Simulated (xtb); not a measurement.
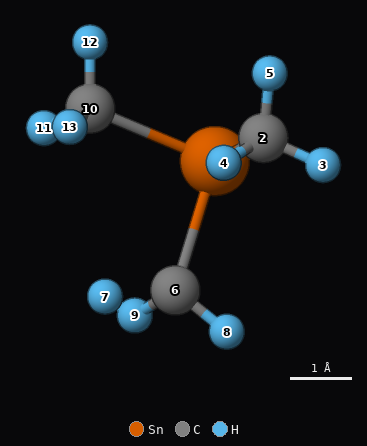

**Figure 1.** The input geometry (ball-and-stick view, seen at a tilt; atoms are numbered from 1 in the order of the input). Sticks mark near contacts. Bond lengths as drawn: C–H 1.09 Å and C–Sn 2.29 Å.

Energy and gradient calculation, with input and output: C3H9Sn (charge −1)

C3H9Sn, charge −1, computed with GFN1-xTB (xtb 6.7.1).

A bond length was changed on purpose from its optimised value.

**Input (start.xyz)**
```
13
C3H9Sn
Sn    -0.122225     0.227508     2.591290
C      1.779795     0.218918     1.322280
H      2.448815     1.040468     1.578100
H      1.561615     0.308708     0.261800
H      2.350805    -0.699872     1.451180
C     -1.084415     1.876858     1.335370
H     -0.843560     1.471290    -1.007620
H     -0.645195     2.854068     1.534690
H     -2.151945     1.968568     1.533250
C     -1.087335    -1.430762     1.349190
H     -2.167865    -1.461402     1.482880
H     -0.711355    -2.418212     1.617460
H     -0.903645    -1.301532     0.286010
```

**File .CHRG**
```
-1
```

**File .UHF**
```
0
```

Hardware: 1 thread of AMD EPYC (Zen 3), 64 GiB of memory available, shared host.

Command:
```bash
xtb start.xyz --gfn 1 --grad > run.log
```

**Log**
```
* xtb version 6.7.1
   ID    Z sym.   atoms
    1   50 Sn     1
    2    6 C      2, 6, 10
    3    1 H      3-5, 7-9, 11-13

           -------------------------------------------------
          |                Calculation Setup                |
           -------------------------------------------------

          program call               : xtb start.xyz --gfn 1 --grad
          coordinate file            : start.xyz
          omp threads                :                     1

molecular fragmentation (1/2 indicates fragments):
1111112111111
# atoms in fragment 1/2:    12     1
 fragment masses (1/2) :      162.81        1.01
CMA distance (Bohr)    :   6.729
constraining FC (au)   :  0.0500

           -------------------------------------------------
          |                 G F N 1 - x T B                 |
           -------------------------------------------------

      * Hamiltonian:
        H0-scaling (s, p, d)           1.850000    2.250000    2.000000
        zeta-weighting                 0.000000
      * Dispersion:
        s8                             2.400000
        a1                             0.630000
        a2                             5.000000
        s9                             0.000000
      * Repulsion:
        kExp                           1.500000
        rExp                           1.000000
      * Coulomb:
        alpha                          2.000000
        third order                    atomic
        anisotropic                    false
      * Halogen bond correction:
        rad-scale                      1.300000
        damping                        0.440000

          ...................................................
          :                      SETUP                      :
          :.................................................:
          :  # basis functions                  40          :
          :  # atomic orbitals                  39          :
          :  # shells                           27          :
          :  # electrons                        26          :
          :  # halogen bonds                     0          :
          :  max. iterations                   250          :
          :  Hamiltonian                  GFN1-xTB          :
          :  restarted?                      false          :
          :  GBSA solvation                  false          :
          :  PC potential                    false          :
          :  electronic temp.          300.0000000     K    :
          :  accuracy                    1.0000000          :
          :  -> integral cutoff          0.2500000E+02      :
          :  -> integral neglect         0.1000000E-07      :
          :  -> SCF convergence          0.1000000E-05 Eh   :
          :  -> wf. convergence          0.2000000E-04 e    :
          :  Broyden damping             0.4000000          :
          :  net charge                         -1          :
          :  unpaired electrons                  0          :
          ...................................................

 iter      E             dE          RMSdq      gap      omega  full diag
   1    -13.7530828 -0.137531E+02  0.700E+00    1.79       0.0  T
   2    -13.6874517  0.656312E-01  0.625E+00    1.70       1.0  T
   3    -13.7989040 -0.111452E+00  0.349E+00    1.61       1.0  T
   4    -13.8624932 -0.635892E-01  0.850E-01    1.41       1.0  T
   5    -13.8711004 -0.860718E-02  0.186E-01    1.37       1.0  T
   6    -13.8715082 -0.407780E-03  0.609E-02    1.38       1.0  T
   7    -13.8715600 -0.518751E-04  0.440E-03    1.38       6.3  T
   8    -13.8715602 -0.161517E-06  0.181E-03    1.38      15.3  T
   9    -13.8715602 -0.455626E-07  0.552E-04    1.38      50.2  T
  10    -13.8715602  0.554690E-08  0.712E-04    1.38      39.0  T
  11    -13.8715603 -0.799238E-08  0.114E-04    1.38     244.3  T
  12    -13.8715603 -0.150049E-09  0.539E-05    1.38     514.3  T

   *** convergence criteria satisfied after 12 iterations ***

         #    Occupation            Energy/Eh            Energy/eV
      -------------------------------------------------------------
         1        2.0000           -0.7210767             -19.6215
       ...           ...                  ...                  ...
         7        2.0000           -0.3182337              -8.6596
         8        2.0000           -0.3143915              -8.5550
         9        2.0000           -0.3101828              -8.4405
        10        2.0000           -0.2358131              -6.4168
        11        2.0000           -0.2286925              -6.2230
        12        2.0000           -0.2202598              -5.9936
        13        2.0000           -0.1910869              -5.1997 (HOMO)
        14                         -0.1405245              -3.8239 (LUMO)
        15                         -0.0102256              -0.2783
        16                         -0.0063319              -0.1723
        17                          0.0622910               1.6950
        18                          0.0791145               2.1528
       ...                                ...                  ...
        39                          0.6810411              18.5321
      -------------------------------------------------------------
                  HL-Gap            0.0505623 Eh            1.3759 eV
             Fermi-level           -0.1658057 Eh           -4.5118 eV

 SCC (total)                   0 d,  0 h,  0 min,  0.011 sec
 SCC setup                      ...        0 min,  0.000 sec (  0.976%)
 Dispersion                     ...        0 min,  0.000 sec (  0.483%)
 classical contributions        ...        0 min,  0.000 sec (  0.219%)
 integral evaluation            ...        0 min,  0.003 sec ( 23.390%)
 iterations                     ...        0 min,  0.003 sec ( 30.657%)
 molecular gradient             ...        0 min,  0.005 sec ( 42.496%)
 printout                       ...        0 min,  0.000 sec (  1.582%)

         :::::::::::::::::::::::::::::::::::::::::::::::::::::
         ::                     SUMMARY                     ::
         :::::::::::::::::::::::::::::::::::::::::::::::::::::
         :: total energy             -13.736162189867 Eh    ::
         :: gradient norm              0.048697881684 Eh/a0 ::
         :: HOMO-LUMO gap              1.375870666423 eV    ::
         ::.................................................::
         :: SCC energy               -13.871560252335 Eh    ::
         :: -> electrostatic           0.100352722406 Eh    ::
         :: repulsion energy           0.139925412460 Eh    ::
         :: dispersion energy         -0.004527349993 Eh    ::
         :: halogen bond corr.         0.000000000000 Eh    ::
         :: add. restraining           0.000000000000 Eh    ::
         :: total charge              -1.000000000000 e     ::
         :::::::::::::::::::::::::::::::::::::::::::::::::::::

           -------------------------------------------------
          |                Property Printout                |
           -------------------------------------------------

    * Orbital Energies and Occupations

         #    Occupation            Energy/Eh            Energy/eV
      -------------------------------------------------------------
         1        2.0000           -0.7210767             -19.6215
         2        2.0000           -0.4218448             -11.4790
         3        2.0000           -0.4188485             -11.3974
         4        2.0000           -0.4061621             -11.0522
         5        2.0000           -0.3225924              -8.7782
         6        2.0000           -0.3201289              -8.7111
         7        2.0000           -0.3182337              -8.6596
         8        2.0000           -0.3143915              -8.5550
         9        2.0000           -0.3101828              -8.4405
        10        2.0000           -0.2358131              -6.4168
        11        2.0000           -0.2286925              -6.2230
        12        2.0000           -0.2202598              -5.9936
        13        2.0000           -0.1910869              -5.1997 (HOMO)
        14                         -0.1405245              -3.8239 (LUMO)
        15                         -0.0102256              -0.2783
        16                         -0.0063319              -0.1723
        17                          0.0622910               1.6950
        18                          0.0791145               2.1528
        19                          0.0837585               2.2792
        20                          0.0993473               2.7034
        21                          0.1002156               2.7270
        22                          0.1173000               3.1919
        23                          0.1324443               3.6040
        24                          0.1474696               4.0129
       ...                                ...                  ...
        39                          0.6810411              18.5321
      -------------------------------------------------------------
                  HL-Gap            0.0505623 Eh            1.3759 eV
             Fermi-level           -0.1658057 Eh           -4.5118 eV

  Mulliken/CM5 charges         n(s)   n(p)   n(d)
     1Sn   -0.01615 -0.02552   1.971  1.996  0.049
     2C    -0.23642 -0.38455   1.034  3.202  0.000
     3H    -0.02365  0.02678   1.024  0.000  0.000
     4H     0.00669  0.05787   0.993  0.000  0.000
     5H    -0.02240  0.02815   1.022  0.000  0.000
     6C    -0.15522 -0.25720   1.179  2.976  0.000
     7H    -0.22538 -0.22311   1.225  0.000  0.000
     8H    -0.02619  0.02428   1.026  0.000  0.000
     9H    -0.02582  0.02470   1.026  0.000  0.000
    10C    -0.23641 -0.38450   1.034  3.203  0.000
    11H    -0.02010  0.03049   1.020  0.000  0.000
    12H    -0.02531  0.02510   1.025  0.000  0.000
    13H     0.00636  0.05752   0.994  0.000  0.000

Wiberg/Mayer (AO) data.
largest (>0.10) Wiberg bond orders for each atom

 ---------------------------------------------------------------------------
     #   Z sym  total        # sym  WBO       # sym  WBO       # sym  WBO
 ---------------------------------------------------------------------------
     1  50 Sn   2.672 --     6 C    0.911    10 C    0.846     2 C    0.846
     2   6 C    3.921 --     5 H    0.996     3 H    0.995     4 H    0.991
                             1 Sn   0.846
     3   1 H    1.008 --     2 C    0.995
     4   1 H    1.009 --     2 C    0.991
     5   1 H    1.007 --     2 C    0.996
     6   6 C    3.782 --     9 H    1.004     8 H    1.004     1 Sn   0.911
                             7 H    0.770
     7   1 H    0.949 --     6 C    0.770
     8   1 H    1.023 --     6 C    1.004
     9   1 H    1.023 --     6 C    1.004
    10   6 C    3.921 --    12 H    0.996    11 H    0.995    13 H    0.992
                             1 Sn   0.846
    11   1 H    1.007 --    10 C    0.995
    12   1 H    1.007 --    10 C    0.996
    13   1 H    1.007 --    10 C    0.992
 ---------------------------------------------------------------------------

Topologies differ in total number of bonds
Writing topology from bond orders to xtbtopo.mol

 dipole moment from electron density (au)
     X       Y       Z
   0.4287  -0.7533  -1.5347  total (Debye):    4.480

           -------------------------------------------------
          | TOTAL ENERGY              -13.736162189867 Eh   |
          | GRADIENT NORM               0.048697881684 Eh/α |
          | HOMO-LUMO GAP               1.375870666423 eV   |
           -------------------------------------------------

------------------------------------------------------------------------
------------------------------------------------------------------------
 total:
 *  cpu-time:     0 d,  0 h,  0 min,  0.019 sec
 * ratio c/w:     1.000 speedup
 SCF:
 *  cpu-time:     0 d,  0 h,  0 min,  0.011 sec
 * ratio c/w:     1.000 speedup
```

**Standard error**
```
normal termination of xtb
```

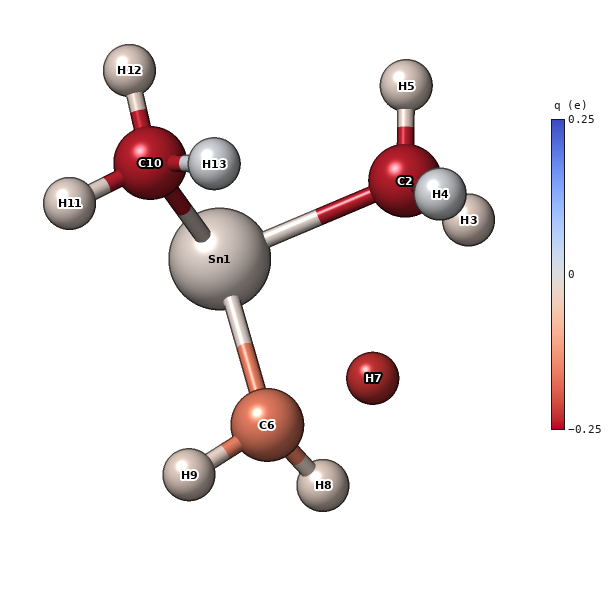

**Figure 2.** Mulliken charges, as the colour of each atom (ball-and-stick view, seen at an oblique angle; atoms are numbered from 1 in the order of the input). By element: Sn −0.02, C −0.24 to −0.16 and H −0.23 to +0.01 e.

**Key numbers**

```csv
quantity,value
outcome,converged
electrons treated,26
total energy,−13.736162 hartree
dispersion energy,−0.004527 hartree
basis functions,40
largest force,2.017 eV/Å
HOMO,−5.20 eV
LUMO,−3.82 eV
peak memory,0.069 GiB
```
